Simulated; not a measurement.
# Simulated STM of Ag(100)-(2x1)-Bi surface alloy

What would an STM show on Ag(100)-(2x1)-Bi surface alloy at several biases?

Method: plane-wave DFT, LDA, built-in PAW, in the first sound run; inputs show where later runs differ.

### 1. The structure

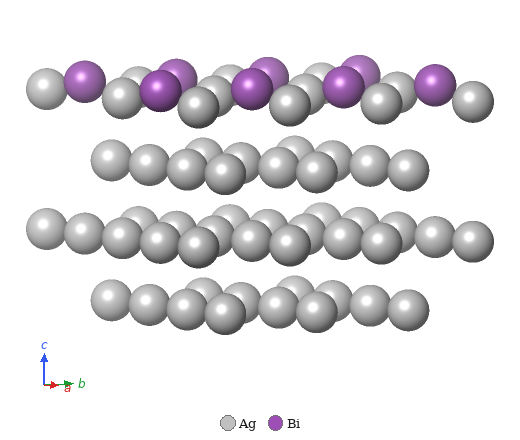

The cell as given, from the side, with the c axis up (silver light grey, bismuth purple). 2×3×1 cells are drawn. Some periodic images of atoms are drawn too.

The cell holds 8 atoms: 7 Ag and 1 Bi. Cell: a = 5.784 Å, b = 2.892 Å, c = 23.483 Å, α = 90.0°, β = 90.0°, γ = 90.0°. Vacuum lies along c.

### 2. Relaxing the slab

The structure is relaxed first, because levels and dipoles at a surface follow the positions of the outer atoms.

Contents of input.yaml:

```yaml
crystal:
  lattice:
    - [5.7841334701, 0.0, 0.0]
    - [0.0, 2.8920667351, 0.0]
    - [0.0, 0.0, 23.483]
  atoms:
    - { symbol: Ag, position: [0.25, 0.5, 0.3619639739] }
    - { symbol: Ag, position: [0.75, 0.5, 0.3619639739] }
    - { symbol: Ag, position: [0.0, 0.0, 0.4490482477] }
    - { symbol: Ag, position: [0.5, 0.0, 0.4490482477] }
    - { symbol: Ag, position: [0.25, 0.5, 0.5361325214] }
    - { symbol: Ag, position: [0.75, 0.5, 0.5361325214] }
    - { symbol: Ag, position: [0.0, 0.0, 0.6232167951] }
    - { symbol: Bi, position: [0.5, 0.0, 0.6380360261] }
kpoints:
  mp_grid: { grid: [5, 10, 1] }
hamiltonian:
  xc: lda
scf:
  occupations: { method: fermi_dirac, width: 0.1 }
  convergence: { dr2_threshold: 1.0e-08 }
efield:
  axis: 3
  dipole_correction: true
  ramp_position: 0.97
  ramp_width: 0.06
relax:
  f_tol: 0.015
  max_steps: 90
  constraints: [{ sites: [0, 1, 2, 3] }]
output:
  write_potential: true
  write_density: true
  volumetric_format: npy
```

Launch:

```sh
$ dft run input.yaml --threads 4 --pin off --max-ram 6144MiB --backend cpu --events-out ev --progress --plain --runs-dir out
```

Numbers of over 12 decimals in the logs are rounded to 6 here.

Log:

```text
Engine: dft, x86_64-unknown-linux-gnu
Pseudopotentials: kind: paw
Pseudopotential: Ag, paw, valence charge 19, recommended cutoff 420 eV (normal), Ag.paw
Pseudopotential: Bi, paw, valence charge 15, recommended cutoff 420 eV (normal), Bi.paw
Functional definition: SPW92
  exchange = slater_x
  correlation = pw_c
Crystal: 8 atoms, lattice volume = 392.826 Å³
Basis set: ecut = 420 eV, 7669 PW (Γ)
Bands: 89, of which v1, the nominal top of the filled ones, is band 74 counted from 1 (73 counted from 0)
Symmetry: 4 space group operations
Space group: Pmm2 (ITA 25), of the structure as read, at distance tolerance 7.3e-5 Å
k-points: 18 of 50
Non-local potential: Ag, projectors of the file, l = 0: 3, l = 1: 2, l = 2: 2, l = 3: 1
Non-local potential: Bi, projectors of the file, l = 0: 2, l = 1: 2, l = 2: 2, l = 3: 2
PAW form: soft (Blöchl's): semilocal exchange-correlation on the pseudo side does not see the compensation charge
PAW frozen core: Ag, regenerated for the run's functional, and the local potential with it (the file was generated under x = pbe(κ = 0.804, μ = 0.219515), c = pbe(β = 0.066725))
PAW frozen core: Bi, regenerated for the run's functional, and the local potential with it (the file was generated under x = pbe(κ = 0.804, μ = 0.219515), c = pbe(β = 0.066725))
PAW one-centre angular grid: Ag, 590 points (default); XC on 64 Gauss nodes
PAW one-centre angular grid: Bi, 590 points (default); XC on 64 Gauss nodes
Initial density: superposition of atomic densities (neutral atoms: chi_scale 0, normalization atom), corrected by the library's trained network
Initial wavefunctions: pseudopotential atomic-orbital guess
Functional: x = slater, c = lda
SCF iter   1: F=—  HF=-64290.416160 eV  |F-HF|=—  |Δ(HF+E_count)|=         —  Δρ=7.35e-3  dr2=2.29e-1  ethr=1.77e-3  p=0.013 e·Å  D=6.17e-3 V/Å  ΔV_dip=-0.14 eV  dr2_dipole=1.41e-3  V_vac-E_F(+/−)=4.38/4.53 eV  ⟨swp⟩=8.0  Hψ=6822  notcnv=0  defer=47
efield: sawtooth ramp at fractional position 0.9700 (set: `efield.ramp_position`, or a place that a band, a saddle search or an elastic batch's reference lends), width 0.0600; the density the first Hamiltonian is built on has a dipole p = 0.013 e·Å; the dipole correction subtracts the counter field D = 6.17e-3 V/Å, which shifts the + side's vacuum level by -0.14 eV against the − side's; the planar-averaged density in the ramp window peaks in size at 2.5e-5 e/Å³
preconditioner: auto → LDOS  [metal: Δε(μ)=0.050 eV  Ē_g=10.706 eV  σ=0.100 eV  W_gap=0.12  n_scr=74 (ndim 8)  ℏωp=18.0 eV  f_vac=0.585  D(μ)=2.72/eV (n_scr^D=14)  β→1.0]
SCF iter   2: F=—  HF=-64290.461948 eV  |F-HF|=—  |Δ(HF+E_count)|=   4.58e-2  Δρ=9.90e-3  dr2=3.08e-1  ethr=1.55e-4  p=0.037 e·Å  D=1.69e-2 V/Å  ΔV_dip=-0.40 eV  dr2_dipole=1.72e-4  V_vac-E_F(+/−)=4.26/4.66 eV  ⟨swp⟩=2.1  Hψ=3409  notcnv=0  defer=93
SCF iter   3: F=—  HF=-64290.371362 eV  |F-HF|=—  |Δ(HF+E_count)|=   9.06e-2  Δρ=1.69e-3  dr2=9.73e-3  ethr=1.55e-4  p=0.033 e·Å  D=1.51e-2 V/Å  ΔV_dip=-0.35 eV  dr2_dipole=3.23e-5  V_vac-E_F(+/−)=4.24/4.59 eV  ⟨swp⟩=2.1  Hψ=2959  notcnv=0  defer=93
SCF iter   4: F=—  HF=-64290.368447 eV  |F-HF|=—  |Δ(HF+E_count)|=   2.91e-3  Δρ=3.08e-4  dr2=3.60e-4  ethr=6.57e-6  p=0.033 e·Å  D=1.52e-2 V/Å  ΔV_dip=-0.36 eV  dr2_dipole=1.30e-6  V_vac-E_F(+/−)=4.23/4.59 eV  ⟨swp⟩=2.9  Hψ=3240  notcnv=0  defer=90
SCF iter   5: F=—  HF=-64290.368350 eV  |F-HF|=—  |Δ(HF+E_count)|=   9.72e-5  Δρ=7.48e-5  dr2=2.42e-5  ethr=2.43e-7  p=0.033 e·Å  D=1.53e-2 V/Å  ΔV_dip=-0.36 eV  dr2_dipole=1.42e-7  V_vac-E_F(+/−)=4.23/4.59 eV  ⟨swp⟩=2.2  Hψ=2748  notcnv=0  defer=90
SCF iter   6: F=—  HF=-64290.368378 eV  |F-HF|=—  |Δ(HF+E_count)|=   2.75e-5  Δρ=2.78e-5  dr2=4.93e-6  ethr=1.63e-8  p=0.034 e·Å  D=1.55e-2 V/Å  ΔV_dip=-0.36 eV  dr2_dipole=7.04e-8  V_vac-E_F(+/−)=4.22/4.59 eV  ⟨swp⟩=3.0  Hψ=3101  notcnv=0  defer=90
SCF iter   7: F=—  HF=-64290.368115 eV  |F-HF|=—  |Δ(HF+E_count)|=   2.62e-4  Δρ=8.52e-6  dr2=5.39e-7  ethr=3.33e-9  p=0.034 e·Å  D=1.55e-2 V/Å  ΔV_dip=-0.36 eV  dr2_dipole=1.07e-7  V_vac-E_F(+/−)=4.22/4.59 eV  ⟨swp⟩=2.0  Hψ=2223  notcnv=0  defer=90
SCF iter   8: F=—  HF=-64290.368115 eV  |F-HF|=—  |Δ(HF+E_count)|=   3.91e-9  Δρ=3.75e-6  dr2=8.34e-8  ethr=3.64e-10  p=0.034 e·Å  D=1.56e-2 V/Å  ΔV_dip=-0.37 eV  dr2_dipole=1.68e-8  V_vac-E_F(+/−)=4.22/4.59 eV  ⟨swp⟩=2.0  Hψ=2348  notcnv=0  defer=90
SCF iter   9: F=-64290.368115 eV  HF=-64290.368115 eV  |F-HF|=1.38e-9  |Δ(HF+E_count)|=   1.69e-8  Δρ=1.34e-6  dr2=7.08e-9  ethr=6.76e-12  p=0.034 e·Å  D=1.56e-2 V/Å  ΔV_dip=-0.37 eV  dr2_dipole=1.56e-9  V_vac-E_F(+/−)=4.22/4.59 eV  ⟨swp⟩=8.7  Hψ=11969  notcnv=0
SCF 1 converged in 9 iterations: F = -64290.368115 eV  dr2 = 7.08e-9
  greatest PAW one-centre occupation: 1.002 electrons in one spin orbital (limit 2), on the Ag atom at site 2 (counted from 0), in its partial waves of l = 0
relax step   1: F+E_penalty+E_count = -64290.36811544 eV  Δ(F+E_penalty+E_count) = +0.000e0 eV  max|allowed force component| = 4.589e-1 eV/Å  Δτ_max = 0.0000 Å  (9 SCF iters, accepted)
Initial density: handed on by an earlier stage of this run
Initial wavefunctions: those handed on with the density
iter 1 solved again at ethr=5.26e-5 eV; its pass at ethr=3.10e-3 eV (dr2=7.78e-2 eV) is discarded
SCF iter   1: F=—  HF=-64290.481150 eV  |F-HF|=—  |Δ(HF+E_count)|=         —  Δρ=4.39e-3  dr2=8.11e-2  ethr=5.26e-5  p=0.034 e·Å  D=1.56e-2 V/Å  ΔV_dip=-0.37 eV  dr2_dipole=5.91e-3  V_vac-E_F(+/−)=4.19/4.55 eV  ⟨swp⟩=2.0  Hψ=6682  notcnv=0  defer=78
efield: sawtooth ramp at fractional position 0.9700 (set: `efield.ramp_position`, or a place that a band, a saddle search or an elastic batch's reference lends), width 0.0600; the density the first Hamiltonian is built on has a dipole p = 0.034 e·Å; the dipole correction subtracts the counter field D = 1.56e-2 V/Å, which shifts the + side's vacuum level by -0.37 eV against the − side's; the planar-averaged density in the ramp window peaks in size at 1.1e-6 e/Å³
preconditioner: auto → LDOS  [metal: Δε(μ)=0.053 eV  Ē_g=10.890 eV  σ=0.100 eV  W_gap=0.13  n_scr=74 (ndim 8)  ℏωp=18.0 eV  f_vac=0.592  D(μ)=2.59/eV (n_scr^D=10)  β→1.0]
SCF iter   2: F=—  HF=-64290.475525 eV  |F-HF|=—  |Δ(HF+E_count)|=   5.62e-3  Δρ=3.99e-3  dr2=8.02e-2  ethr=5.26e-5  p=0.037 e·Å  D=1.72e-2 V/Å  ΔV_dip=-0.40 eV  dr2_dipole=4.94e-3  V_vac-E_F(+/−)=4.20/4.61 eV  ⟨swp⟩=2.1  Hψ=3021  notcnv=0  defer=78
[...]
SCF iter   4: F=—  HF=-64290.461817 eV  |F-HF|=—  |Δ(HF+E_count)|=   7.89e-5  Δρ=1.76e-4  dr2=1.09e-4  ethr=2.72e-7  p=0.041 e·Å  D=1.91e-2 V/Å  ΔV_dip=-0.45 eV  dr2_dipole=3.42e-7  V_vac-E_F(+/−)=4.16/4.61 eV  ⟨swp⟩=3.0  Hψ=3243  notcnv=0  defer=84
SCF iter   5: F=—  HF=-64290.461819 eV  |F-HF|=—  |Δ(HF+E_count)|=   2.53e-6  Δρ=5.05e-5  dr2=1.05e-5  ethr=7.39e-8  p=0.041 e·Å  D=1.90e-2 V/Å  ΔV_dip=-0.45 eV  dr2_dipole=3.67e-7  V_vac-E_F(+/−)=4.16/4.61 eV  ⟨swp⟩=2.0  Hψ=2607  notcnv=0  defer=84
SCF iter   6: F=—  HF=-64290.461569 eV  |F-HF|=—  |Δ(HF+E_count)|=   2.51e-4  Δρ=1.34e-5  dr2=8.63e-7  ethr=7.08e-9  p=0.041 e·Å  D=1.91e-2 V/Å  ΔV_dip=-0.45 eV  dr2_dipole=5.99e-8  V_vac-E_F(+/−)=4.16/4.61 eV  ⟨swp⟩=2.0  Hψ=2828  notcnv=0  defer=84
SCF iter   7: F=—  HF=-64290.461569 eV  |F-HF|=—  |Δ(HF+E_count)|=   7.65e-8  Δρ=3.30e-6  dr2=5.75e-8  ethr=5.83e-10  p=0.041 e·Å  D=1.90e-2 V/Å  ΔV_dip=-0.45 eV  dr2_dipole=7.92e-9  V_vac-E_F(+/−)=4.16/4.61 eV  ⟨swp⟩=2.0  Hψ=2231  notcnv=0  defer=84
SCF iter   8: F=-64290.461569 eV  HF=-64290.461569 eV  |F-HF|=2.58e-9  |Δ(HF+E_count)|=   4.33e-8  Δρ=1.31e-6  dr2=6.54e-9  ethr=6.76e-12  p=0.041 e·Å  D=1.90e-2 V/Å  ΔV_dip=-0.45 eV  dr2_dipole=5.00e-10  V_vac-E_F(+/−)=4.16/4.61 eV  ⟨swp⟩=10.7  Hψ=11829  notcnv=0
SCF 3 converged in 8 iterations: F = -64290.461569 eV  dr2 = 6.54e-9
relax step   3: F+E_penalty+E_count = -64290.46156881 eV  Δ(F+E_penalty+E_count) = -7.832e-3 eV  max|allowed force component| = 1.959e-2 eV/Å  Δτ_max = 0.0884 Å  (8 SCF iters, accepted)
SCF iter   1: F=—  HF=-64290.461953 eV  |F-HF|=—  |Δ(HF+E_count)|=         —  Δρ=2.15e-4  dr2=1.83e-4  ethr=1.62e-6  p=0.041 e·Å  D=1.90e-2 V/Å  ΔV_dip=-0.45 eV  dr2_dipole=1.92e-5  V_vac-E_F(+/−)=4.16/4.61 eV  ⟨swp⟩=3.2  Hψ=4112  notcnv=0  defer=90
efield: sawtooth ramp at fractional position 0.9700 (set: `efield.ramp_position`, or a place that a band, a saddle search or an elastic batch's reference lends), width 0.0600; the density the first Hamiltonian is built on has a dipole p = 0.041 e·Å; the dipole correction subtracts the counter field D = 1.90e-2 V/Å, which shifts the + side's vacuum level by -0.45 eV against the − side's; the planar-averaged density in the ramp window peaks in size at 3.3e-7 e/Å³
preconditioner: auto → LDOS  [metal: Δε(μ)=0.043 eV  Ē_g=10.932 eV  σ=0.100 eV  W_gap=0.11  n_scr=74 (ndim 8)  ℏωp=18.0 eV  f_vac=0.594  D(μ)=2.52/eV (n_scr^D=8)  β→1.0]
SCF iter   2: F=—  HF=-64290.461919 eV  |F-HF|=—  |Δ(HF+E_count)|=   3.35e-5  Δρ=1.63e-4  dr2=1.64e-4  ethr=1.24e-7  p=0.041 e·Å  D=1.89e-2 V/Å  ΔV_dip=-0.44 eV  dr2_dipole=1.31e-5  V_vac-E_F(+/−)=4.16/4.61 eV  ⟨swp⟩=2.2  Hψ=3112  notcnv=0  defer=90
SCF iter   3: F=—  HF=-64290.461876 eV  |F-HF|=—  |Δ(HF+E_count)|=   4.34e-5  Δρ=3.53e-5  dr2=7.43e-6  ethr=1.11e-7  p=0.041 e·Å  D=1.89e-2 V/Å  ΔV_dip=-0.44 eV  dr2_dipole=1.35e-6  V_vac-E_F(+/−)=4.16/4.61 eV  ⟨swp⟩=2.0  Hψ=2611  notcnv=0  defer=90
SCF iter   4: F=—  HF=-64290.461629 eV  |F-HF|=—  |Δ(HF+E_count)|=   2.47e-4  Δρ=2.53e-5  dr2=2.37e-6  ethr=5.02e-9  p=0.041 e·Å  D=1.89e-2 V/Å  ΔV_dip=-0.44 eV  dr2_dipole=8.24e-9  V_vac-E_F(+/−)=4.16/4.61 eV  ⟨swp⟩=2.9  Hψ=3192  notcnv=0  defer=90
SCF iter   5: F=—  HF=-64290.461628 eV  |F-HF|=—  |Δ(HF+E_count)|=   5.47e-7  Δρ=4.00e-6  dr2=6.87e-8  ethr=1.60e-9  p=0.041 e·Å  D=1.89e-2 V/Å  ΔV_dip=-0.44 eV  dr2_dipole=1.25e-9  V_vac-E_F(+/−)=4.16/4.61 eV  ⟨swp⟩=2.0  Hψ=2808  notcnv=0  defer=90
SCF iter   6: F=-64290.461628 eV  HF=-64290.461628 eV  |F-HF|=4.00e-10  |Δ(HF+E_count)|=   5.03e-9  Δρ=1.33e-6  dr2=7.52e-9  ethr=6.76e-12  p=0.041 e·Å  D=1.89e-2 V/Å  ΔV_dip=-0.44 eV  dr2_dipole=7.00e-12  V_vac-E_F(+/−)=4.16/4.61 eV  ⟨swp⟩=10.6  Hψ=11702  notcnv=0
SCF 4 converged in 6 iterations: F = -64290.461628 eV  dr2 = 7.52e-9
relax step   4: F+E_penalty+E_count = -64290.46162814 eV  Δ(F+E_penalty+E_count) = -5.933e-5 eV  max|allowed force component| = 6.949e-3 eV/Å  Δτ_max = 0.0091 Å  (6 SCF iters, accepted)
NSCF: frozen V_eff on 18 k-points
the band table was solved once a step of the walk had ended and its energy, with any forces and stress, was formed, with the checks that follow a solve (8135 applications of the Hamiltonian). They found nothing against the state; the energy, forces and stress were not computed again (output.eigenvalues in the input reference)
WARN: The output density's exchange-correlation potential varies sharply where the density is thin. Do not read a vacuum level from v_tot or v_xc, or from such a field of the output density. On a cell that repeats whose density bears no net charge and no dipole along the vacuum's axis use v_es (v_loc + v_h of the components); under efield.dipole_correction with no amplitude use v_es + v_field, which holds any externa [...]
SCF converged after 6 iterations
Free energy (F): -64290.461628 eV
Harris-Foulkes:  -64290.461628 eV  (|F-HF|=4.00e-10)
Internal energy: -64290.376871 eV  (E = F + TS)
E sigma→0 (E₀):  -64290.419249 eV
Entropy (-TS):   -0.084757 eV (-10.595 meV/atom)
Fermi energy:    3.390336 eV
Dipole field:    D = 0.018924 V/Å  (p = 0.041083 e·Å, saw-weighted, corrected)
Work function:   Φ+ = 4.1610 eV   Φ− = 4.6054 eV
Levels:          The Fermi level and band energies are counted from a zero that moves with the ramp; work functions are not
--- Per-component energies (eV) ---
  E_band       = -3697.639307
  E_kinetic    = 3999.614047
  E_local      = -223493.243639  (includes V_loc(G=0)·N_el)
  E_nonlocal   = 1170.483672
  E_hartree    = 109797.524989
  E_xc         = -1435.442971
  E_vxc        = -1785.820991  (∫ρ·V_xc dr)
  E_paw        = -36746.883514  (= ΣΔE_a)
  E_vpaw       = -3184.566940  (= ΣTr[D̂ρ^β])
  E_aug_tail   = 0.001290  (compensation charges beyond the density's cutoff)
  E_efield     = 0.000389  (sawtooth field / dipole correction)
  E_vefield    = 0.843729  (∫n·V_field dr)
  E_ewald      = 82412.500097
  E_core_change = 5.068767  (= ΣΔE_core)
  E_smearing   = -0.084757  (= −TS)
  E_closure    = -0.000000  (closes the sum)
  Σ components = -64290.461628   (vs F -64290.461628, Δ=0.00e0)
--- Forces (eV/Å), atoms counted from 1 ---
  atom   1  Ag     0.01071143     0.00000000     0.51731366
  atom   2  Ag    -0.01071143     0.00000000     0.51731366
  atom   3  Ag     0.00000000    -0.00000000    -0.40207947
  atom   4  Ag     0.00000000    -0.00000000    -0.62218042
  atom   5  Ag    -0.00694878     0.00000000     0.00106368
  atom   6  Ag     0.00694878    -0.00000000     0.00106368
  atom   7  Ag     0.00000000    -0.00000000    -0.00655827
  atom   8  Bi     0.00000000    -0.00000000    -0.00619741
  max |Σ_I F_I| component: 2.61e-4 eV/Å
--- Band table (eV; the first three rows and the last of 18) ---
  k-point 0: bands = [... 70 lower, 0.4597, 0.8557, 1.1838, 1.4021, 2.8190, 3.4229, 3.8800, 4.0708, ... 11 higher]
  k-point 1: bands = [... 70 lower, 0.4779, 1.0922, 1.5756, 1.6676, 3.1119, 3.6810, 4.2154, 4.4228, ... 11 higher]
  k-point 2: bands = [... 70 lower, 0.4902, 1.5915, 2.2314, 2.3278, 3.8309, 4.2631, 5.0538, 5.2723, ... 11 higher]
  k-point 17: bands = [... 70 lower, 3.1295, 3.5294, 3.5349, 3.9735, 4.5621, 4.8755, 5.0208, 6.0095, ... 11 higher]
--- Relaxed structure (4 steps of the walk, 4 accepted, 0 SCFs on fresh bases) ---
  F+E_penalty+E_count = -64290.46162814 eV   max|allowed force component| = 6.949e-3 eV/Å
  atoms:
    - { symbol: Ag, position: [0.25, 0.500000, 0.3619639739] }
    - { symbol: Ag, position: [0.75, 0.500000, 0.3619639739] }
    - { symbol: Ag, position: [0.0, 0.0, 0.449048] }
    - { symbol: Ag, position: [0.5, 0.0, 0.449048] }
    - { symbol: Ag, position: [0.254882, 0.500000, 0.531566] }
    - { symbol: Ag, position: [0.745118, 0.500000, 0.531566] }
    - { symbol: Ag, position: [0.0, -5.326218086831971e-18, 0.611400] }
    - { symbol: Bi, position: [0.5, -3.0624723443000526e-18, 0.631242] }
```

Wall time 55 s (4 threads of Intel Xeon Platinum 8259CL at 2.50GHz (Skylake/Cascade Lake), shared host); peak memory 1.2 GiB; 3.3 min of CPU time.

Step by step:

| step | energy less that of the first step (eV) | largest force component (eV/Å) |
| --- | --- | --- |
| 1 | 0.0000 | 0.4589 |
| 2 | -0.0856 | 0.1548 |
| 3 | -0.0935 | 0.0196 |
| 4 | -0.0935 | 0.0069 |

The run keeps the 4 symmetry operations that it works with, so distortions that break them were not tested.

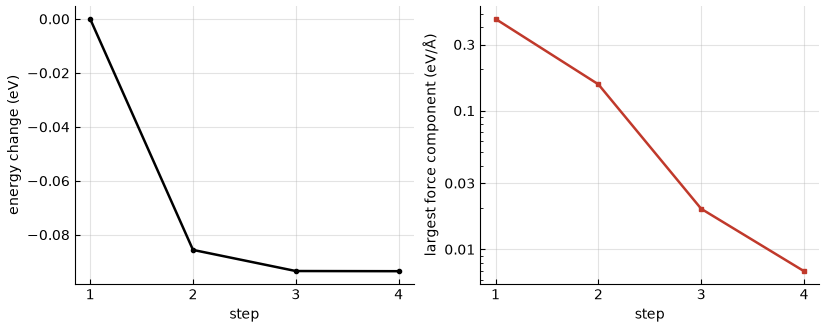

Energy and largest force along the relaxation.

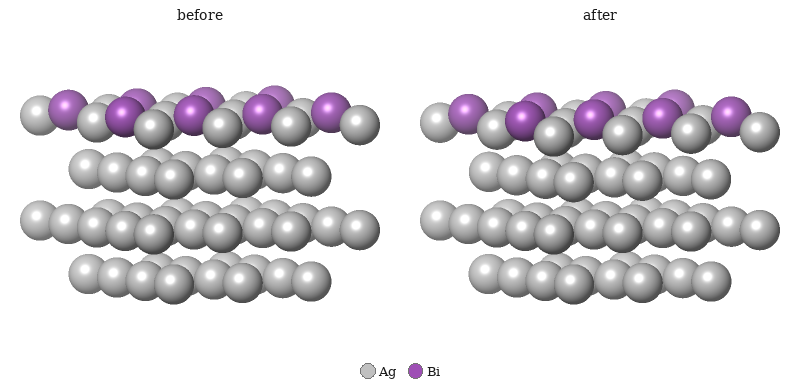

The structure before and after the relaxation, drawn at the same scale.

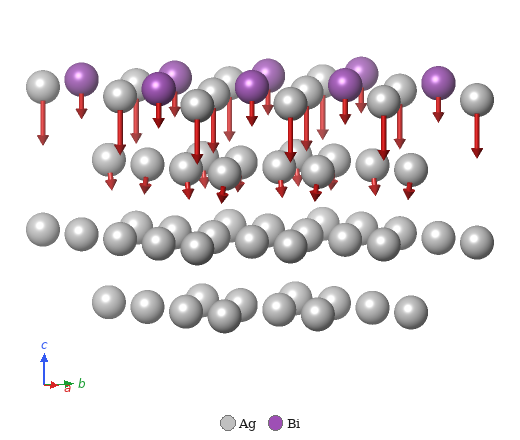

Displacements in the relaxation, exaggerated; the longest in the cell stands for 0.28 Å. 2×3×1 cells are drawn. Some periodic images of atoms are drawn too.

The atoms that moved most (Å):

```
atom      dx     dy      dz  length
 Ag7   0.000  0.000  -0.277   0.277
 Bi8   0.000  0.000  -0.160   0.160
 Ag5   0.028  0.000  -0.107   0.111
 Ag6  -0.028  0.000  -0.107   0.111
```

Numbers from this step:

* energy at zero smearing: -64290.4192 eV
* work function, upper face: 4.161 eV
* work function, lower face: 4.605 eV
* dipole along the normal: 0.04108 e·Å
* step between the vacuum levels: -0.4444 eV

The relaxation took 4 steps and lowered the energy by 0.094 eV; the largest force on the free atoms ends at 0.0069 eV/Å.

The work function of the upper face is 4.16 eV.

[end of part 1 of 3]

[Logs are printed without paths, hosts, clocks, repeated set-up lines and the standing remarks that a program may print on its own settings, such as how far it seeks lower states.]

[Hosts, paths, dates, database ids (printed as entryN), source tags and the programs' standing remarks are cut or masked in the printed files.]
